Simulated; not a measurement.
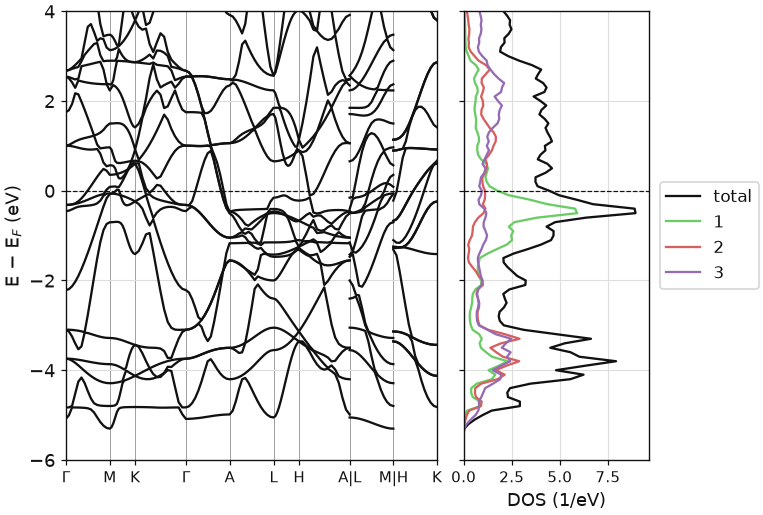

Band structure and density of states. Energies are counted from the Fermi level. The partial curves are projected on Löwdin-orthogonalised atomic shells.

The material is Ge$_{3}$MoRu, space group P6/mmm, 5 atoms in the cell.

Level of theory: DFT PBE, scalar-relativistic, plane waves, PAW, no spin polarisation, 12×12×8 k mesh, 420 eV cutoff.

Question: Assign each number in the legend. The candidates: Ge 4p, Mo 4d, Ru 4d.

Answer: 1 is Ru 4d; 2 is Mo 4d; 3 is Ge 4p.

Question: Does this material conduct, going by its bands?

Answer: A metal: bands cross the Fermi level along this path.

The structure is an invented one, so it need not be a known or stable phase.

The PBE single point behind this (5 atoms in its input) needed 1.7 min (wall time) on one thread of Arm Neoverse V2, with a peak memory of 0.8 GiB. The host was shared, and the program was a development build.
